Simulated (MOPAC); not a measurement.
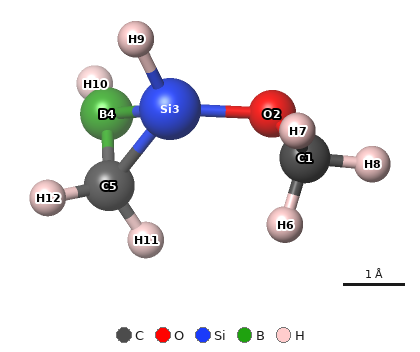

**Figure 1.** The input geometry (ball-and-stick view, seen at a tilt; atoms are numbered from 1 in the order of the input).

# Geometry relaxation of C2H7BOSi (part 1 of 4)

System: C2H7BOSi.
Method: MNDO, closed shell (MOPAC 23.2.5).

The geometry: force field.

**What the program printed**
```
MOPAC v23.2.5
MNDO CALCULATION RESULTS

 *  MNDO       - The MNDO Hamiltonian to be used
 *  SINGLET    - SPIN STATE DEFINED AS A SINGLET
 *  LBFGS      - USE THE LBFGS GEOMETRY OPTIMIZER
 *  THREADS=1  - MULTI-THREADING NOT USED
 *  CYCLES=    - DO A MAXIMUM OF 300 STEPS
 *  GNORM      - EXIT WHEN GRADIENT NORM DROPS BELOW 0.100
 *  AUX        - OUTPUT AUXILIARY INFORMATION
 *  GRADIENTS  - ALL GRADIENTS TO BE PRINTED
MNDO GNORM=0.1 GRADIENTS SINGLET LBFGS CYCLES=300 AUX(PRECISION=6) T=10M THREADS=1
 C2H7BOSi optimise

   ATOM   CHEMICAL          X               Y               Z
  NUMBER   SYMBOL      (ANGSTROMS)     (ANGSTROMS)     (ANGSTROMS)

     1       C         -1.55520000  *   0.13820000  *   1.34890000  *
     2       O         -1.31950000  *  -0.37460000  *   0.07780000  *
     3      Si          0.34860000  *  -0.69530000  *  -0.00850000  *
     4       B          1.07420000  *  -0.31790000  *  -1.91010000  *
     5       C          1.37780000  *   0.59600000  *  -0.71020000  *
     6       H         -1.07590000  *   1.16850000  *   1.48420000  *
     7       H         -1.33990000  *  -0.52630000  *   2.16450000  *
     8       H         -2.65350000  *   0.40890000  *   1.38030000  *
     9       H          0.85130000  *  -2.03760000  *   0.36470000  *
    10       H          1.02340000  *  -0.58450000  *  -3.03530000  *
    11       H          0.87410000  *   1.59710000  *  -0.71160000  *
    12       H          2.47150000  *   0.57240000  *  -0.41070000  *

          CARTESIAN COORDINATES

    NO.       ATOM           X           Y           Z

     1         C         -1.5552      0.1382      1.3489
     2         O         -1.3195     -0.3746      0.0778
     3        Si          0.3486     -0.6953     -0.0085
     4         B          1.0742     -0.3179     -1.9101
     5         C          1.3778      0.5960     -0.7102
     6         H         -1.0759      1.1685      1.4842
     7         H         -1.3399     -0.5263      2.1645
     8         H         -2.6535      0.4089      1.3803
     9         H          0.8513     -2.0376      0.3647
    10         H          1.0234     -0.5845     -3.0353
    11         H          0.8741      1.5971     -0.7116
    12         H          2.4715      0.5724     -0.4107

           Empirical Formula: C2 H7 O Si B  =    12 atoms

      MOLECULAR POINT GROUP   :   C1

 SINGLET STATE CALCULATION

      RHF CALCULATION, NO. OF DOUBLY OCCUPIED LEVELS = 14

          Geometry optimization using L-BFGS
 CYCLE:     1 TIME:   0.000 TIME LEFT: 10.00M  GRAD.:   186.642 HEAT:  4.099251
 CYCLE:     2 TIME:   0.008 TIME LEFT: 10.00M  GRAD.:   184.781 HEAT:  3.752644
 CYCLE:     3 TIME:   0.000 TIME LEFT: 10.00M  GRAD.:    98.377 HEAT: -21.20052
 CYCLE:     4 TIME:   0.000 TIME LEFT: 10.00M  GRAD.:   184.988 HEAT:  3.752270
 CYCLE:     5 TIME:   0.008 TIME LEFT: 10.00M  GRAD.:    98.575 HEAT: -21.19865
 CYCLE:     6 TIME:   0.000 TIME LEFT: 10.00M  GRAD.:    62.760 HEAT: -24.93062
 CYCLE:     7 TIME:   0.000 TIME LEFT: 10.00M  GRAD.:    41.808 HEAT: -26.52951
 CYCLE:     8 TIME:   0.008 TIME LEFT: 10.00M  GRAD.:    33.593 HEAT: -27.46989
 CYCLE:     9 TIME:   0.000 TIME LEFT: 10.00M  GRAD.:    34.334 HEAT: -28.90929
 CYCLE:    10 TIME:   0.000 TIME LEFT: 10.00M  GRAD.:    35.928 HEAT: -29.88286
[... 139 lines of further cycles ...]
 CYCLE:   150 TIME:   0.000 TIME LEFT:  9.99M  GRAD.:   113.053 HEAT: -24.28208
 CYCLE:   151 TIME:   0.000 TIME LEFT:  9.99M  GRAD.:   111.617 HEAT: -27.76838
 CYCLE:   152 TIME:   0.008 TIME LEFT:  9.99M  GRAD.:   183.008 HEAT: -18.76150
 CYCLE:   153 TIME:   0.000 TIME LEFT:  9.99M  GRAD.:   122.852 HEAT: -27.41666
 CYCLE:   154 TIME:   0.000 TIME LEFT:  9.99M  GRAD.:  1294.213 HEAT:  167.8340
 CYCLE:   155 TIME:   0.000 TIME LEFT:  9.99M  GRAD.:   433.344 HEAT:  17.98031
 CYCLE:   156 TIME:   0.008 TIME LEFT:  9.99M  GRAD.:   549.454 HEAT:  106.0067
 CYCLE:   157 TIME:   0.000 TIME LEFT:  9.99M  GRAD.:   135.689 HEAT: -20.85047
 CYCLE:   158 TIME:   0.000 TIME LEFT:  9.99M  GRAD.:   307.862 HEAT:  1.009723
 CYCLE:   159 TIME:   0.008 TIME LEFT:  9.99M  GRAD.:   902.707 HEAT:  89.88738

           HEAT OF FORMATION IS ESSENTIALLY STATIONARY

          CURRENT BEST VALUE OF HEAT OF FORMATION =    -31.764849

 MNDO GNORM=0.1 GRADIENTS SINGLET LBFGS CYCLES=300 AUX(PRECISION=6) T=10M THREADS=1
 C2H7BOSi optimise

  C    -1.64300004 +1   0.17191934 +1   1.40311113 +1
  O    -1.20936501 +1  -0.43288574 +1   0.25417543 +1
 Si     0.32024118 +1  -0.83058293 +1  -0.24069447 +1
  B     0.92363151 +1  -0.36603953 +1  -1.94916566 +1
  C     1.43526684 +1   0.50319911 +1  -0.77896647 +1
  H    -1.23055295 +1   1.20824762 +1   1.51788327 +1
  H    -1.34996856 +1  -0.40607655 +1   2.31924998 +1
  H    -2.75788774 +1   0.24505588 +1   1.38592720 +1
  H     0.80483477 +1  -1.88737654 +1   0.49698706 +1
  H     1.15757668 +1  -0.28492926 +1  -3.07227344 +1
  H     1.12022982 +1   1.55778943 +1  -0.77300728 +1
  H     2.50589349 +1   0.46657916 +1  -0.52922674 +1

 -------------------------------------------------------------------------------
 MNDO GNORM=0.1 GRADIENTS SINGLET LBFGS CYCLES=300 AUX(PRECISION=6) T=10M THREADS=1
 C2H7BOSi optimise

     HERBERTS TEST WAS SATISFIED IN BFGS
     SCF FIELD WAS ACHIEVED

                              MNDO CALCULATION

          FINAL HEAT OF FORMATION =        -31.76485 KCAL/MOL =    -132.90413 KJ/MOL

          COSMO AREA              =        133.07 SQUARE ANGSTROMS
          COSMO VOLUME            =        123.70 CUBIC ANGSTROMS

          GRADIENT NORM           =          0.89717          =       0.25899 PER ATOM
          IONIZATION POTENTIAL    =          9.100822 EV
          HOMO LUMO ENERGIES (EV) =         -9.101  0.629
          NO. OF FILLED LEVELS    =         14
          MOLECULAR WEIGHT        =         85.9722         POINT GROUP:  C1

          MOLECULAR DIMENSIONS (Angstroms)

            Atom       Atom       Distance
            H    10    H     8     5.95712
            H    11    H     9     3.58566
            H     8    H    12     2.76338

          SCF CALCULATIONS        =        161

          WALL-CLOCK TIME         =      0.344 SECONDS
          COMPUTATION TIME        =      0.339 SECONDS

          LARGEST ATOMIC GRADIENTS

          Atom     Label                     Cartesian Gradients           Cartesian Coordinates       |Gradient|
                                           X          Y          Z        X          Y          Z

             4       B                   0.160     -0.099     -0.506    0.92363   -0.36604   -1.94917      0.540
             1       C                  -0.367      0.238     -0.003   -1.64300    0.17192    1.40311      0.438
             3      Si                  -0.190     -0.035      0.237    0.32024   -0.83058   -0.24069      0.306
            10       H                  -0.088     -0.020      0.240    1.15758   -0.28493   -3.07227      0.257
             8       H                   0.231     -0.081     -0.002   -2.75789    0.24506    1.38593      0.245
             2       O                   0.178      0.045     -0.070   -1.20937   -0.43289    0.25418      0.197
             7       H                   0.057     -0.100      0.061   -1.34997   -0.40608    2.31925      0.131
            12       H                   0.065      0.100      0.035    2.50589    0.46658   -0.52923      0.124
             6       H                   0.027     -0.119     -0.006   -1.23055    1.20825    1.51788      0.122
             5       C                   0.007      0.073      0.049    1.43527    0.50320   -0.77897      0.089

       FINAL  POINT  AND  DERIVATIVES

   PARAMETER     ATOM    TYPE            VALUE        GRADIENT
      1          1  C    CARTESIAN X    -1.643000     -0.367480  KCAL/ANGSTROM
      2          1  C    CARTESIAN Y     0.171919      0.238238  KCAL/ANGSTROM
      3          1  C    CARTESIAN Z     1.403111     -0.003082  KCAL/ANGSTROM
      4          2  O    CARTESIAN X    -1.209365      0.178183  KCAL/ANGSTROM
      5          2  O    CARTESIAN Y    -0.432886      0.045249  KCAL/ANGSTROM
      6          2  O    CARTESIAN Z     0.254175     -0.070217  KCAL/ANGSTROM
      7          3 Si    CARTESIAN X     0.320241     -0.190173  KCAL/ANGSTROM
      8          3 Si    CARTESIAN Y    -0.830583     -0.035164  KCAL/ANGSTROM
      9          3 Si    CARTESIAN Z    -0.240694      0.236627  KCAL/ANGSTROM
     10          4  B    CARTESIAN X     0.923632      0.159610  KCAL/ANGSTROM
     11          4  B    CARTESIAN Y    -0.366040     -0.099184  KCAL/ANGSTROM
     12          4  B    CARTESIAN Z    -1.949166     -0.505971  KCAL/ANGSTROM
     13          5  C    CARTESIAN X     1.435267      0.006789  KCAL/ANGSTROM
     14          5  C    CARTESIAN Y     0.503199      0.073395  KCAL/ANGSTROM
     15          5  C    CARTESIAN Z    -0.778966      0.049078  KCAL/ANGSTROM
     16          6  H    CARTESIAN X    -1.230553      0.026749  KCAL/ANGSTROM
     17          6  H    CARTESIAN Y     1.208248     -0.118926  KCAL/ANGSTROM
     18          6  H    CARTESIAN Z     1.517883     -0.006009  KCAL/ANGSTROM
     19          7  H    CARTESIAN X    -1.349969      0.057315  KCAL/ANGSTROM
     20          7  H    CARTESIAN Y    -0.406077     -0.100018  KCAL/ANGSTROM
     21          7  H    CARTESIAN Z     2.319250      0.061234  KCAL/ANGSTROM
     22          8  H    CARTESIAN X    -2.757888      0.231116  KCAL/ANGSTROM
     23          8  H    CARTESIAN Y     0.245056     -0.080781  KCAL/ANGSTROM
     24          8  H    CARTESIAN Z     1.385927     -0.002199  KCAL/ANGSTROM
     25          9  H    CARTESIAN X     0.804835     -0.087168  KCAL/ANGSTROM
     26          9  H    CARTESIAN Y    -1.887377     -0.007141  KCAL/ANGSTROM
     27          9  H    CARTESIAN Z     0.496987     -0.007739  KCAL/ANGSTROM
     28         10  H    CARTESIAN X     1.157577     -0.088286  KCAL/ANGSTROM
     29         10  H    CARTESIAN Y    -0.284929     -0.020396  KCAL/ANGSTROM
     30         10  H    CARTESIAN Z    -3.072273      0.240348  KCAL/ANGSTROM
     31         11  H    CARTESIAN X     1.120230      0.008706  KCAL/ANGSTROM
     32         11  H    CARTESIAN Y     1.557789      0.004776  KCAL/ANGSTROM
     33         11  H    CARTESIAN Z    -0.773007     -0.027332  KCAL/ANGSTROM
     34         12  H    CARTESIAN X     2.505893      0.064641  KCAL/ANGSTROM
     35         12  H    CARTESIAN Y     0.466579      0.099952  KCAL/ANGSTROM
     36         12  H    CARTESIAN Z    -0.529227      0.035264  KCAL/ANGSTROM

   ATOM   CHEMICAL          X               Y               Z
  NUMBER   SYMBOL      (ANGSTROMS)     (ANGSTROMS)     (ANGSTROMS)

     1       C         -1.64300004  *   0.17191934  *   1.40311113  *
     2       O         -1.20936501  *  -0.43288574  *   0.25417543  *
     3      Si          0.32024118  *  -0.83058293  *  -0.24069447  *
     4       B          0.92363151  *  -0.36603953  *  -1.94916566  *
     5       C          1.43526684  *   0.50319911  *  -0.77896647  *
     6       H         -1.23055295  *   1.20824762  *   1.51788327  *
     7       H         -1.34996856  *  -0.40607655  *   2.31924998  *
     8       H         -2.75788774  *   0.24505588  *   1.38592720  *
     9       H          0.80483477  *  -1.88737654  *   0.49698706  *
    10       H          1.15757668  *  -0.28492926  *  -3.07227344  *
    11       H          1.12022982  *   1.55778943  *  -0.77300728  *
    12       H          2.50589349  *   0.46657916  *  -0.52922674  *

                             CARTESIAN COORDINATES

   1    C       -1.643000040     0.171919340     1.403111133
   2    O       -1.209365008    -0.432885742     0.254175427
   3   Si        0.320241184    -0.830582926    -0.240694469
   4    B        0.923631508    -0.366039535    -1.949165662
   5    C        1.435266840     0.503199111    -0.778966475
   6    H       -1.230552953     1.208247623     1.517883274
   7    H       -1.349968561    -0.406076549     2.319249975
   8    H       -2.757887736     0.245055884     1.385927197
   9    H        0.804834771    -1.887376536     0.496987061
  10    H        1.157576684    -0.284929260    -3.072273445
  11    H        1.120229822     1.557789428    -0.773007279
  12    H        2.505893490     0.466579163    -0.529226736

           Empirical Formula: C2 H7 O Si B  =    12 atoms

      MOLECULAR POINT GROUP   :   C1

                  EIGENVALUES
 -42.08473 -32.49037 -27.51235 -19.01505 -17.85068 -15.95189 -15.62744 -15.41245
 -14.01142 -13.51235 -11.89047 -11.50591 -10.14649  -9.10082   0.62880   1.08322
   2.25083   2.62875   2.97146   4.01259   4.08488   4.76718   4.79096   5.02388
   6.07946   6.52798   6.67285

              NET ATOMIC CHARGES AND DIPOLE CONTRIBUTIONS

  ATOM NO.   TYPE          CHARGE      No. of ELECS.   s-Pop       p-Pop
    1          C           0.272608        3.7274     1.20995     2.51744
    2          O          -0.634600        6.6346     1.78790     4.84670
    3         Si           1.371568        2.6284     0.96603     1.66240
    4          B          -0.178345        3.1783     1.39700     1.78134
    5          C          -0.530412        4.5304     1.26690     3.26351
    6          H          -0.042046        1.0420     1.04205
    7          H          -0.045659        1.0457     1.04566
    8          H          -0.002070        1.0021     1.00207
    9          H          -0.286564        1.2866     1.28656
   10          H          -0.034325        1.0343     1.03432
   11          H           0.056587        0.9434     0.94341
   12          H           0.053258        0.9467     0.94674
 DIPOLE           X         Y         Z       TOTAL
 POINT-CHG.    -0.584    -1.865     1.779     2.643
 HYBRID         0.799     1.373    -0.019     1.589
 SUM            0.215    -0.493     1.760     1.841

          ATOMIC ORBITAL ELECTRON POPULATIONS

     Atom    s        px        py        pz
    1  C   1.20995   0.89940   0.84676   0.77127
    2  O   1.78790   1.57312   1.79649   1.47709
    3 Si   0.96603   0.48386   0.59390   0.58464
    4  B   1.39700   0.40907   0.56342   0.80886
    5  C   1.26690   1.01423   1.02656   1.22271
    6  H   1.04205
    7  H   1.04566
    8  H   1.00207
    9  H   1.28656
   10  H   1.03432
   11  H   0.94341
   12  H   0.94674

 *                    *
 * JOB ENDED NORMALLY *
 *                    *

 TOTAL JOB TIME:             0.34 SECONDS

 == MOPAC DONE ==
```

**Trajectory as extended XYZ (Å, eV, eV/Å), 67 of the 159 frames kept, from step=0 to step=158**
```
12
Properties=species:S:1:pos:R:3:forces:R:3 step=0 energy=0.17776
C    -1.5552    0.1382    1.3489   -2.0266   2.3131  -2.0583
O    -1.3195   -0.3746    0.0778    1.6804  -0.0450   1.8032
Si    0.3486   -0.6953   -0.0085    0.2321  -2.9681  -3.4897
B     1.0742   -0.3179   -1.9101   -1.8162  -0.6899   2.6491
C     1.3778    0.5960   -0.7102    1.3668   0.8858  -0.6227
H    -1.0759    1.1685    1.4842    0.1429  -0.8419   0.1403
H    -1.3399   -0.5263    2.1645    0.5370  -0.9526   1.0847
H    -2.6535    0.4089    1.3803    0.1470  -0.2984   0.2978
H     0.8513   -2.0376    0.3647   -0.6798   1.7940   0.3429
H     1.0234   -0.5845   -3.0353    0.6592   0.6442   0.1823
H     0.8741    1.5971   -0.7116    0.9500  -0.4005  -0.1080
H     2.4715    0.5724   -0.4107   -1.1929   0.5593  -0.2217
12
Properties=species:S:1:pos:R:3:forces:R:3 step=2 energy=-0.91934
C    -1.6079    0.1888    1.3270    1.3658  -1.1268   0.3827
O    -1.2499   -0.3836    0.1281    0.4781  -0.1777   0.3246
Si    0.3598   -0.8039   -0.1611   -0.7809   0.0851  -0.6345
B     0.9931   -0.3594   -1.8277   -0.4043  -0.4025  -1.7948
C     1.4167    0.6212   -0.7256   -1.2138  -1.2502  -0.1193
H    -1.0670    1.1462    1.4904    0.1680   0.3344   0.2324
H    -1.3294   -0.5328    2.1745   -0.3091   0.6603  -0.2908
H    -2.6690    0.4019    1.3890   -1.1586   0.0555  -0.1363
H     0.8249   -1.9688    0.3824   -0.0314   0.0686   0.6009
H     1.0534   -0.5511   -3.0102    0.3962   0.6960   1.3077
H     0.9134    1.5876   -0.7167    0.3548   0.5298  -0.1107
H     2.4389    0.5988   -0.4163    1.1353   0.5275   0.2380
12
Properties=species:S:1:pos:R:3:forces:R:3 step=5 energy=-1.08109
C    -1.5937    0.1828    1.3164   -0.1693  -0.2344   1.8131
O    -1.2322   -0.3865    0.1467    0.2060  -0.5973  -0.8679
Si    0.3446   -0.8180   -0.1893   -0.2306  -0.0062  -0.4132
B     0.9771   -0.3691   -1.8484   -0.3329  -0.0904  -0.5650
C     1.4006    0.6013   -0.7325   -0.0747  -0.6179   0.1651
H    -1.0633    1.1474    1.4958    0.1045   0.2570   0.1691
H    -1.3316   -0.5283    2.1785   -0.2781   0.6236  -0.2672
H    -2.6891    0.4009    1.3881    0.0846  -0.1783  -0.2924
H     0.8208   -1.9582    0.3959   -0.0343   0.0389   0.5139
H     1.0643   -0.5347   -2.9849    0.4413   0.4792   0.0519
H     0.9251    1.5956   -0.7193    0.4165   0.0002  -0.1373
H     2.4543    0.6118   -0.4130   -0.1331   0.3256  -0.1701
12
Properties=species:S:1:pos:R:3:forces:R:3 step=7 energy=-1.19121
C    -1.5934    0.1770    1.3428    0.0238   0.1298  -0.1572
O    -1.2212   -0.4001    0.1537   -0.4331  -0.0028   0.2739
Si    0.3307   -0.8395   -0.2290   -0.1351  -0.0638   0.3080
B     0.9508   -0.3771   -1.8670   -0.0134   0.1666  -0.0568
C     1.3942    0.5734   -0.7341    0.0358  -0.0172   0.0321
H    -1.0581    1.1527    1.5061   -0.1052  -0.0733   0.1112
H    -1.3401   -0.5110    2.1827   -0.0705   0.0146   0.4405
H    -2.6955    0.3917    1.3773    0.2786  -0.1682  -0.1975
H     0.8145   -1.9438    0.4246   -0.0531   0.0403   0.3152
H     1.0913   -0.5049   -2.9768    0.4373   0.3307  -0.7230
H     0.9523    1.5942   -0.7269    0.2904  -0.3876  -0.1207
H     2.4516    0.6324   -0.4195   -0.2556   0.0308  -0.2257
12
Properties=species:S:1:pos:R:3:forces:R:3 step=10 energy=-1.31898
C    -1.5924    0.1749    1.3693   -0.1232  -0.1022   0.1482
O    -1.2441   -0.4334    0.1926    0.2021  -0.0665   0.1315
Si    0.2973   -0.8662   -0.2421    0.2646   0.2831  -0.1733
B     0.9250   -0.3793   -1.9272    0.2782   0.0621   0.3423
C     1.3848    0.5243   -0.7466   -0.3264  -0.3687  -0.4050
H    -1.0640    1.1524    1.5356   -0.0525  -0.0933  -0.0712
H    -1.3632   -0.4784    2.2579   -0.0652   0.1169  -0.0800
H    -2.6898    0.3664    1.3451   -0.1317   0.1057   0.1589
H     0.7894   -1.9123    0.5093   -0.0843   0.0433  -0.0053
H     1.1969   -0.3970   -3.0435    0.0530   0.1591  -0.0057
H     1.0060    1.5521   -0.7561   -0.3743   0.2258  -0.0477
H     2.4309    0.6415   -0.4602    0.3598  -0.3653   0.0073
12
Properties=species:S:1:pos:R:3:forces:R:3 step=12 energy=-1.35561
C    -1.6034    0.1719    1.3731    0.0716  -0.1815   0.2775
O    -1.2337   -0.4424    0.2071   -0.0073  -0.0311   0.0390
Si    0.3093   -0.8532   -0.2397    0.0758  -0.0063  -0.1458
B     0.9473   -0.3826   -1.9295   -0.0074  -0.1068  -0.1786
C     1.3837    0.5246   -0.7662    0.0815   0.1663   0.1908
H    -1.0705    1.1438    1.5330   -0.0166   0.0879  -0.0173
H    -1.3689   -0.4718    2.2710   -0.1381   0.1323  -0.1495
H    -2.6994    0.3732    1.3555   -0.0798   0.0070   0.0378
H     0.7788   -1.9042    0.5153    0.0244   0.0293   0.0158
H     1.2130   -0.3708   -3.0516    0.0374   0.0803   0.1064
H     0.9806    1.5517   -0.7636   -0.0324  -0.0337  -0.0852
H     2.4401    0.6046   -0.4703   -0.0092  -0.1438  -0.0908
12
Properties=species:S:1:pos:R:3:forces:R:3 step=14 energy=-1.36349
C    -1.6088    0.1646    1.3866    0.0507   0.2543   0.0353
O    -1.2266   -0.4560    0.2284   -0.0789  -0.0196  -0.0445
Si    0.3102   -0.8523   -0.2475    0.0952  -0.0063  -0.0917
B     0.9579   -0.3860   -1.9462   -0.1019   0.0008   0.1476
C     1.3871    0.5187   -0.7708   -0.3407   0.1952  -0.0589
H    -1.0785    1.1467    1.5350   -0.0907  -0.0820  -0.0104
H    -1.3878   -0.4605    2.2880   -0.0330  -0.0703   0.0858
H    -2.7061    0.3716    1.3617   -0.0057  -0.0368  -0.0131
H     0.7735   -1.8894    0.5300    0.0814  -0.0138  -0.0418
H     1.2424   -0.3327   -3.0584    0.0279   0.0014  -0.0283
H     0.9719    1.5482   -0.7814    0.1790  -0.2423  -0.0287
H     2.4418    0.5718   -0.4914    0.2166   0.0196   0.0486
```
